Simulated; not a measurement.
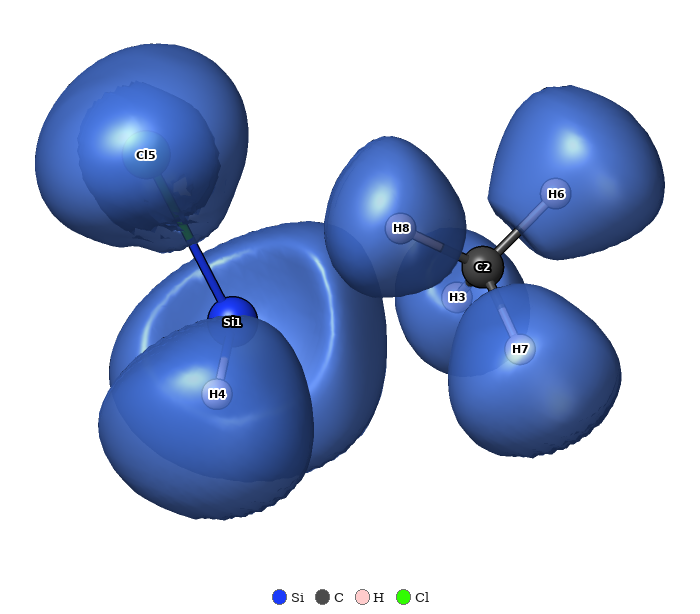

Figure. ClHSi···CH4. Isosurface of the electron localisation function at 0.8 (blue), seen at a tilt. Core shells and regions of very low density are left out.

The product side of a reaction path; geometry: PBE0-D4/def2-TZVP.

Theory: RKS PBE0-D4/def2-TZVPP.

| atom | x (Å) | y (Å) | z (Å) |
| --- | --- | --- | --- |
| Si | -1.0490 | 1.7259 | 0.0220 |
| C | 0.5411 | -0.9270 | -0.4785 |
| H | 0.1521 | -0.0906 | -1.0763 |
| H | -1.8234 | 0.6445 | 0.7723 |
| Cl | 0.1590 | 2.2464 | 1.6401 |
| H | 1.5608 | -1.1170 | -0.8114 |
| H | -0.0862 | -1.7999 | -0.6512 |
| H | 0.5457 | -0.6823 | 0.5830 |

Identify the bonds, lone pairs and shells in this picture.

The surface consists of five regions around hydrogen nuclei, one region on Cl in which the atom's valence shell and bonds are merged and one lobe on Si, pointing away from the bonds (lone pairs). Profiles from the grid: Si1···H3 (2.44 Å): the ELF climbs to about 1 towards the hydrogen, whose own shell it is. Si–Cl (2.09 Å): the ELF peaks at about 0.85 between the atoms, as expected for a polar covalent bond.

The PBE0-D4/def2-TZVPP run behind this (8 atoms in its input) took 2.6 s (wall time) on 2 threads of Arm Neoverse V1. The command was `dft run in.yaml --threads 2 --pin off --events-out ev --progress --plain --max-ram 4352MiB`. The host was shared with other jobs. The program was a development build.
